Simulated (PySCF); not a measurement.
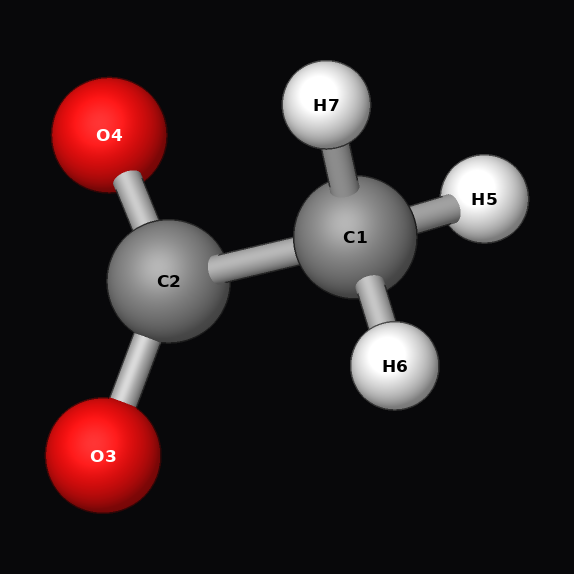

The questions are on isotropic NMR shieldings of the O atoms. State: charge −1, singlet. Computed geometry: PBE0-D3(BJ)/def2-SVP optimisation. No frequency run is at hand to confirm it as a minimum. Properties computed with GIAO KT2/pcSseg-2 NMR shielding, non-relativistic, gas phase (PySCF 2.14.0).

List the isotropic NMR shieldings of the O atoms.

```tsv
atom	σ (ppm)
O3	−19.0
O4	8.6
```

The KT2/pcSseg-2 NMR shielding run behind this (7 atoms in its input) took 15 s of wall time on one thread of Arm Neoverse V1, with a peak memory of 0.56 GiB. The host was shared with other jobs.
